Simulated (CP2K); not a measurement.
**AlB2NH4O (SMILES N[B]1[AlH][B]1O): GFN1-xTB**

Aim: the vertical singlet–triplet gap of AlB2NH4O at GFN1-xTB, from 2 runs. 

The results are computed with CP2K 2026.2.

1 further run of the same task is left out (it didn't finish).

### 1 The system as given

AlB2NH4O has 9 atoms, charge 0, and is taken as a singlet. SMILES: `N[B]1[AlH][B]1O`. Geometry: a GFN2-xTB relaxation, a rough one for these elements and not checked as a minimum. This is one conformer, not always the lowest.

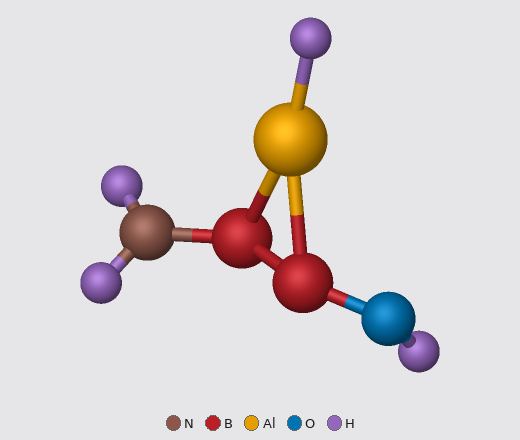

Viewed from a chosen angle; nitrogen brown, boron red, aluminium amber, oxygen blue, hydrogen purple.

### 2 Energy and gradient at GFN1-xTB

The input, gas.inp:

```
&force_eval
  method QS
  &dft
    &qs
      method XTB
      eps_default 1.0E-10
      &xtb
        gfn_type 1
        check_atomic_charges F
      &end xtb
    &end qs
    &poisson
      periodic NONE
      poisson_solver ANALYTIC
    &end poisson
    &scf
      scf_guess ATOMIC
      eps_scf 1.0E-07
      max_scf 100
      added_mos 4
      &diagonalization
        algorithm STANDARD
      &end diagonalization
      &mixing
        method BROYDEN_MIXING
        alpha 0.2
        nbuffer 8
      &end mixing
    &end scf
    &print
      &moments
        periodic F
        reference COM
        max_moment 1
      &end moments
      &mo ON
        energies T
        occupation_numbers T
        ndigits 6
        &each
          qs_scf 0
        &end each
        add_last NUMERIC
      &end mo
      &hirshfeld OFF
      &end hirshfeld
    &end print
  &end dft
  &subsys
    &cell
      abc 19.5 20.7 20.4
      periodic NONE
    &end cell
    &coord
      N     10.649145    11.535390     8.935280
      B      9.592125    11.486530     9.875510
      Al     9.120675     9.610720    10.683580
      B      9.396405    11.537740    11.433880
      O      8.531555    11.913950    12.424080
      H     11.506205    12.040220     9.097410
      H     10.565735    11.246990     7.975920
      H      8.752345     8.011720    10.757120
      H      7.993795    12.688280    12.258640
    &end coord
  &end subsys
  &print
    &forces ON
    &end forces
  &end print
&end force_eval

&global
  project_name gas
  run_type ENERGY_FORCE
  print_level MEDIUM
&end global
```

Command:

```sh
$ OMP_NUM_THREADS=1 cp2k.psmp -i gas.inp -o gas.out
```

Output:

```text
CP2K| version string:                                       CP2K version 2026.2
 CP2K| Input file name                                                   gas.inp

 GLOBAL| Basis set file name                                           BASIS_SET
 GLOBAL| Potential file name                                           POTENTIAL
 GLOBAL| Coordinate file name                                      __STD_INPUT__
 GLOBAL| Method name                                                        CP2K
 GLOBAL| Project name                                                        gas
 GLOBAL| Run type                                                   ENERGY_FORCE
 GLOBAL| FFT library                                                       FFTW3
 GLOBAL| Diagonalization library                                       ScaLAPACK
 GLOBAL| Global print level                                               MEDIUM
 GLOBAL| Total number of message passing processes                             1
 GLOBAL| Number of threads for this process                                    1
 GLOBAL| CPU model name                                                  UNKNOWN

 CELL| Volume [angstrom^3]:                                          8234.460000
 CELL| Vector a [angstrom]:      19.500     0.000     0.000   |a| =    19.500000
 CELL| Vector b [angstrom]:       0.000    20.700     0.000   |b| =    20.700000
 CELL| Vector c [angstrom]:       0.000     0.000    20.400   |c| =    20.400000
 CELL| Angle (b,c), alpha [degree]:                                    90.000000
 CELL| Angle (a,c), beta  [degree]:                                    90.000000
 CELL| Angle (a,b), gamma [degree]:                                    90.000000
 CELL| Numerically orthorhombic:                                             YES
 CELL| Periodicity                                                          NONE

 GENERATE|  Preliminary Number of Bonds generated:                             0
 GENERATE|  Achieved consistency in connectivity generation.

 xTB| Parameter file                                             xTB1_parameters
 xTB| Basis expansion STO-NG                                                   6
 xTB| Basis expansion STO-NG for Hydrogen                                      4
 xTB| Repulsive pair potential accuracy                               0.1000E-09
 xTB| Repulsive enhancement factor                                      0.000000
 xTB| Halogen interaction potential                                            T
 xTB| Halogen interaction potential cutoff radius                         20.000
 xTB| Nonbonded interactions                                                   F
 xTB| vdW potential type:                                              DFTD3(BJ)
 xTB| D3 Dispersion: Parameter                                         dftd3.dat
 xTB| Huckel constants ks kp kd                        1.850     2.250     2.000
 xTB| Huckel constants ksp k2sh                                  2.080     2.850
 xTB| Mataga-Nishimoto exponent                                            2.000
 xTB| Repulsion potential exponent                                         1.500
 xTB| Coordination number scaling kcn(s) kcn(p) kc     0.006    -0.003    -0.005
 xTB| Electronegativity scaling                                           -0.007
 xTB| Halogen potential scaling kxr kx2                          1.300     0.440
 xTB| SCC mixer:                                                       AUTO
 xTB| tblite accuracy:                                                 1.000E+00
 xTB| tblite SCC mixer damping:                                            0.400
 xTB| tblite SCC mixer iterations:                                           250
 xTB| tblite SCC mixer memory:                                               250
 xTB| tblite SCC mixer solver:                                         GVD
 xTB| tblite SCC mixer omega0:                                         1.000E-02
 xTB| tblite SCC mixer min weight:                                     1.000E+00
 xTB| tblite SCC mixer max weight:                                     1.000E+05
 xTB| tblite SCC mixer weight factor:                                  1.000E-02

 vdW POTENTIAL|                                                   Pair Potential
 vdW POTENTIAL|          DFT-D3 (Version 3.1)
 vdW POTENTIAL|          Potential Form: S. Grimme et al, JCP 132: 154104 (2010)
 vdW POTENTIAL|          BJ Damping: S. Grimme et al, JCC 32: 1456 (2011)
 vdW POTENTIAL|          Cutoff Radius [Bohr]:                             15.00
 vdW POTENTIAL|          s6 Scaling Factor:                               1.0000
 vdW POTENTIAL|          a1 Damping Factor:                               0.6300
 vdW POTENTIAL|          s8 Scaling Factor:                               2.4000
 vdW POTENTIAL|          a2 Damping Factor:                               5.0000
 vdW POTENTIAL|          Cutoff for CN calculation:                   0.1000E-05

 ATOMIC KIND INFORMATION

  1. Atomic kind: N                                     Number of atoms:       1

     Orbital Basis Set                                           Nitrogen_STO-6G

       Number of orbital shell sets:                                           2
       Number of orbital shells:                                               2
       Number of primitive Cartesian functions:                               12
       Number of Cartesian basis functions:                                    4
       Number of spherical basis functions:                                    4
       Norm type:                                                              2

[... 131 lines left out ...]
  Step     Update method      Time    Convergence         Total energy    Change
[... 49 lines left out ...]
  *** SCF run converged in    47 steps ***

  Core Hamiltonian energy:                                    -14.34954363474531
  Repulsive potential energy:                                   0.13945074628239
  Electronic energy:                                            0.05798965865754
  DFTB3 3rd order energy:                                       0.00095830478933
  Dispersion energy:                                           -0.00244991475294
  Correction for halogen bonding:                               0.00000000000000

  Total energy:                                               -14.15359483976899

 MULLIKEN POPULATION ANALYSIS

  # Atom   Element   Kind        Atomic population                    Net charge
       1     N          1                 5.472180                     -0.472180
       2     B          2                 3.001899                     -0.001899
       4     B          2                 2.808394                      0.191606
[... 5 lines of this table left out ...]
       9     H          5                 0.652249                      0.347751
 # Total charge                          24.000000                      0.000000

 TB_DIPOLE| Dipole type                                             non-periodic
 TB_DIPOLE| Ref. Point [Bohr]      17.74813091      20.68859893      20.19060113
 TB_DIPOLE| Moment [a.u.]           0.18079429       0.72011349      -0.57443359
 TB_DIPOLE| Moment [Debye]          0.45953322       1.83034575      -1.46006442
 TB_DIPOLE| Derivative [a.u.]       0.00000000       0.00000000       0.00000000

 MO| EIGENVALUES AND OCCUPATION NUMBERS
 MO|
 MO|  Index      Eigenvalue [a.u.]        Eigenvalue [eV]             Occupation
 MO|      1              -0.766426             -20.855510               2.000000
 MO|      2              -0.742130             -20.194378               2.000000
 MO|      3              -0.625886             -17.031219               2.000000
[... 12 lines of this table left out ...]
 MO|     16              -0.126540              -3.443328               0.000000
 MO| Sum:                                                              24.000000
 MO| E(Fermi):           -0.341210 a.u.         -9.284784 eV
 MO| Band gap:            0.139221 a.u.          3.788386 eV

 ENERGY| Total FORCE_EVAL ( QS ) energy [hartree]            -14.153594887964957

 FORCES| Atomic forces [hartree/bohr]
 FORCES|   Atom     x               y               z               |f|
 FORCES|      1  2.23633837E-02 -1.89331593E-03 -4.28144230E-03   2.28481143E-02
 FORCES|      2 -2.84357787E-02  1.90861695E-02 -4.71547489E-03   3.45703787E-02
 FORCES|      3 -1.68653896E-03 -1.30851698E-02  3.94411163E-03   1.37703340E-02
[... 6 lines of this table left out ...]
 FORCES| Sum     2.68882139E-17  3.94649591E-17 -2.76579974E-16
 FORCES| Total atomic force                                       2.80672302E-16

 MEMORY| Estimated peak process memory [MiB]                                 152

 -------------------------------------------------------------------------------
 ----                             MULTIGRID INFO                            ----
 -------------------------------------------------------------------------------
 total grid count     :          4970              cutoff [a.u.]            1.00

 -------------------------------------------------------------------------------
 -                                                                             -
 -                                T I M I N G                                  -
 -                                                                             -
 -------------------------------------------------------------------------------
 SUBROUTINE                       CALLS  ASD         SELF TIME        TOTAL TIME
                                MAXIMUM       AVERAGE  MAXIMUM  AVERAGE  MAXIMUM
 CP2K                                 1  1.0    0.005    0.005    0.151    0.151
 qs_init_subsys                       1  2.0    0.002    0.002    0.077    0.077
 qs_dispersion_pairpot_init           1  3.0    0.068    0.068    0.068    0.068
 qs_forces                            1  2.0    0.000    0.000    0.068    0.068
 qs_energies                          1  3.0    0.000    0.000    0.066    0.066
 scf_env_do_scf                       1  4.0    0.000    0.000    0.061    0.061
 scf_env_do_scf_inner_loop           47  5.0    0.002    0.002    0.061    0.061
 qs_scf_new_mos                      47  6.0    0.000    0.000    0.047    0.047
 cp_dbcsr_plus_fm_fm_t               49  8.0    0.000    0.000    0.029    0.029
 calculate_dm_sparse                 48  7.0    0.000    0.000    0.029    0.029
 dbcsr_multiply_generic              49  9.0    0.001    0.001    0.022    0.022
 eigensolver                         48  7.0    0.003    0.003    0.012    0.012
 make_m2s                            98 10.0    0.001    0.001    0.011    0.011
 qs_ks_update_qs_env                 47  6.0    0.000    0.000    0.009    0.009
 cp_fm_syevd                         48  8.0    0.008    0.008    0.008    0.008
 -------------------------------------------------------------------------------

 -------------------------------------------------------------------------------
```

Wall time 0.4 s (1 thread of Arm Neoverse V1, shared host).

(Continued in part 2 of 2.)
